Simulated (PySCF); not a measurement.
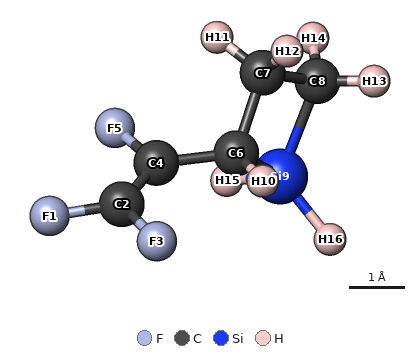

The input geometry (ball-and-stick view, seen at a tilt; atoms are numbered from 1 in the order of the input).

Run report: C5H7F3Si, NMR shielding calculation

- system: C5H7F3Si
- method: GIAO PBE0/6-31++G** NMR shielding, non-relativistic, gas phase (PySCF 2.14.0)

The geometry comes from this level: GFN2-xTB. It belongs to a series of runs on one base structure; here: PBE0/6-31++G**; grid level 3; conv 1e-08. Figures and captions count atoms from 1; the log counts them from 0 in places.

### Input
```
{"job": {"kind": "nmr", "xc": "PBE0", "basis": "6-31++G**", "pop": true, "grid": 3, "scf": {"conv": 1e-08}}, "charge": 0, "multiplicity": 1}
F      3.864302    -0.157075    -0.169157
C      2.688149     0.224930     0.322562
F      2.855587     1.149909     1.270735
C      1.491744    -0.210039    -0.057712
F      1.445561    -1.150741    -1.029766
C      0.190435     0.264936     0.433582
C     -0.810253    -0.844554     0.833939
C     -2.086846    -0.320283     0.146573
Si    -1.072706     0.923021    -0.888344
H      0.365387     0.967155     1.246906
H     -0.506156    -1.799667     0.409276
H     -0.905633    -0.964392     1.911989
H     -2.762541     0.149217     0.858914
H     -2.651218    -1.088762    -0.374882
H     -0.747598     0.516277    -2.250798
H     -1.365814     2.349013    -0.776173
```

The first line tells a small driver script what to run in PySCF; the rest is the geometry in Å.

Run on 1 CPU thread, shared host.

Run as:
```bash
OMP_NUM_THREADS=1 python <driver script> task.json out
```

### Output
```
final grid: 201216 points
cycle   1  E = -782.9680179848  dE =  1.322e+00  |g| = 7.196e-01  |ddm| = 5.412e+00
cycle   2  E = -782.8413403150  dE =  1.267e-01  |g| = 1.091e+00  |ddm| = 3.830e+00
cycle   3  E = -783.0709170507  dE = -2.296e-01  |g| = 7.849e-02  |ddm| = 2.621e+00
cycle   4  E = -783.0717287967  dE = -8.117e-04  |g| = 5.162e-02  |ddm| = 2.285e-01
cycle   5  E = -783.0723017961  dE = -5.730e-04  |g| = 9.129e-03  |ddm| = 9.953e-02
cycle   6  E = -783.0723165606  dE = -1.476e-05  |g| = 3.950e-03  |ddm| = 2.556e-02
cycle   7  E = -783.0723203987  dE = -3.838e-06  |g| = 7.757e-04  |ddm| = 1.440e-02
cycle   8  E = -783.0723205314  dE = -1.327e-07  |g| = 1.967e-04  |ddm| = 2.920e-03
cycle   9  E = -783.0723205398  dE = -8.385e-09  |g| = 6.729e-05  |ddm| = 5.739e-04
converged SCF energy = -783.0723205398

GIAO shielding tensors (ppm)
atom      isotropic    diamagn.    paramagn.     s11        s22        s33       span
  0 F      295.498     468.299    -172.801    285.324    290.885    310.284     24.961
  1 C       45.036     242.715    -197.679     -1.659     62.499     74.268     75.927
  2 F      312.303     472.879    -160.577    269.014    314.979    352.915     83.902
  3 C       66.691     247.982    -181.292     36.722     65.303     98.047     61.325
  4 F      366.043     481.147    -115.104    318.527    360.879    418.722    100.196
  5 C      170.120     262.309     -92.189    150.254    176.623    183.482     33.227
  6 C      173.473     249.964     -76.492    148.377    178.830    193.212     44.835
  7 C      190.960     257.476     -66.516    174.930    188.623    209.328     34.398
  8 Si     416.881     875.122    -458.242    388.850    394.429    467.363     78.513
  9 H       28.660      31.026      -2.366     24.165     28.757     33.058      8.894
 10 H       28.971      30.703      -1.733     25.013     29.341     32.557      7.544
 11 H       29.258      30.520      -1.262     24.343     27.669     35.763     11.421
 12 H       30.267      31.333      -1.067     26.676     27.574     36.550      9.874
 13 H       30.469      31.071      -0.602     26.162     27.496     37.749     11.587
 14 H       26.754      28.357      -1.604     23.954     25.670     30.637      6.683
 15 H       26.849      27.732      -0.883     24.002     24.528     32.019      8.016
```

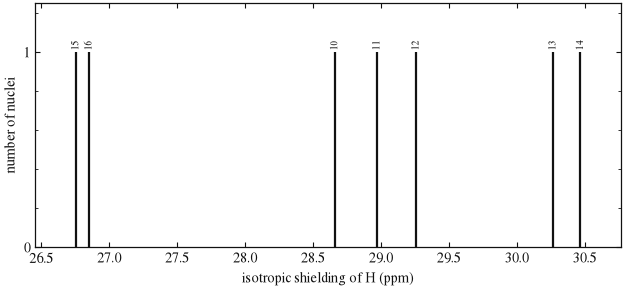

Isotropic shieldings of the hydrogen nuclei in this fixed geometry, labelled by atom number; shielding grows to the right, so chemical shift grows to the left. The least shielded is H15 (26.8 ppm), the most shielded H14 (30.5 ppm).

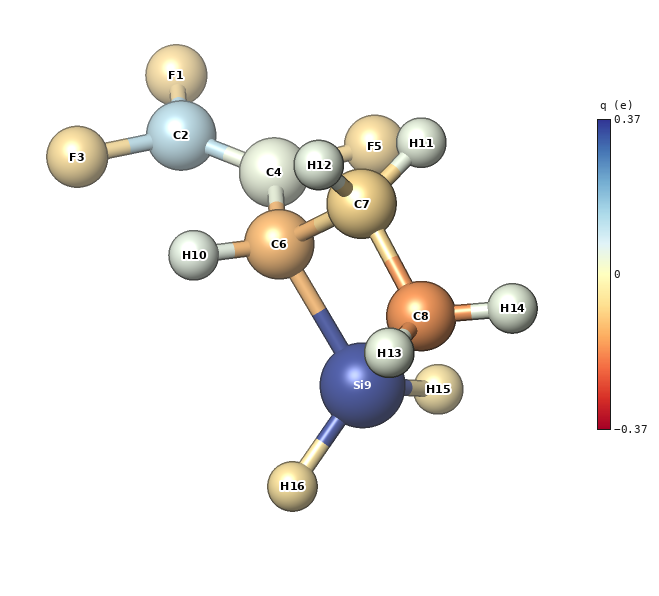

Hirshfeld charges, as the colour of each atom (ball-and-stick view, seen at a tilt; atoms are numbered from 1 in the order of the input). By element: F −0.08, C −0.17 to +0.14, Si +0.35 and H −0.07 to +0.05 e.

### Key numbers

```json
{"quantity": "outcome", "value": "converged"}
{"quantity": "total energy", "value": "−783.072321 hartree"}
{"quantity": "HOMO", "value": "−6.78 eV"}
{"quantity": "LUMO", "value": "−0.43 eV"}
{"quantity": "dipole moment", "value": "2.73 D"}
{"quantity": "isotropic shielding, F", "value": "295.5 to 366.0 ppm"}
{"quantity": "isotropic shielding, C", "value": "45.0 to 191.0 ppm"}
{"quantity": "isotropic shielding, Si", "value": "416.9 ppm"}
{"quantity": "isotropic shielding, H", "value": "26.8 to 30.5 ppm"}
{"quantity": "wall time", "value": "22 s"}
{"quantity": "peak memory", "value": "0.88 GiB"}
```

### Notes

Settings chosen away from the usual ones: PBE0/6-31++G**; grid level 3; conv 1e-08.

Hardware used: one thread of AMD EPYC 9R45. The machine was shared with other jobs.
